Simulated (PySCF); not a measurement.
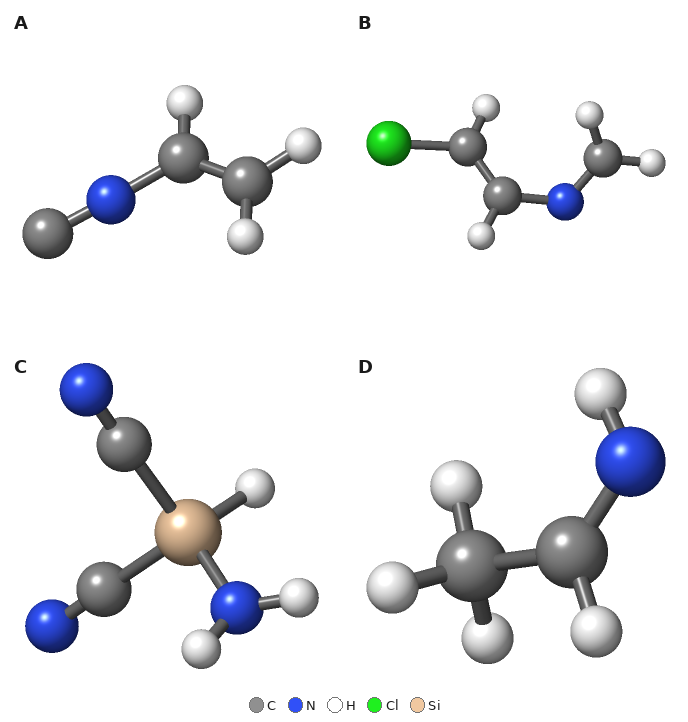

Source: calculation with PySCF.

Which panel belongs to which SMILES?
(1) [H]/N=C\C
(2) [C-]#[N+]C=C
(3) N#C[SiH](N)C#N
(4) C=N/C=C/Cl

Answer. A is (2), B is (4), C is (3), D is (1).

Cost: 4 timed runs behind this (inputs of 7 to 9 atoms) took 8 to 43 s of wall time each, on one thread of Arm Neoverse V1 or Arm Neoverse V2. The hosts were shared with other jobs.
